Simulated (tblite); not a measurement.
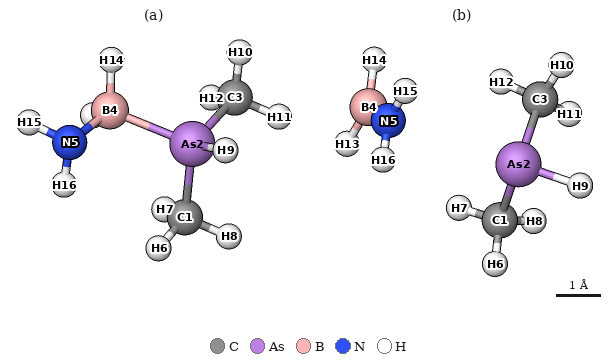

The structure of C2H11AsBN before (left) and after (right) a relaxation, at one scale.

The picture is a ball-and-stick view, seen at a tilt.

The calculation used GFN2-xTB geometry optimisation, gas phase in tblite 0.8.0. 

Describe what moved and what it gained.

Answer. Over 215 geometry steps the energy falls by 149.6 kJ/mol. The largest move after the best rigid fit is that of H14, 1.83 Å. By element the largest moves are H 1.83 Å, B 1.40 Å, As 0.83 Å, N 0.77 Å, C 0.67 Å. Some distances before and after: As2–B4 2.053 → 3.979 Å, B4–N5 1.539 → 1.379 Å, As2–H9 1.572 → 1.512 Å, N5–H16 1.047 → 1.008 Å. Bonds break: As2–B4 (2.05 → 3.98 Å). Bond angles that change, for instance: C1–As2–H9 113.4° → 94.4°, B4–N5–H15 107.1° → 123.5°, H13–B4–H14 109.5° → 121.8°.

Time and hardware: the GFN2-xTB geometry optimisation behind this (16 atoms in its input) took 1.9 s of wall time on one thread of Arm Neoverse N1, with a peak memory of 0.18 GiB. The host was shared with other jobs.
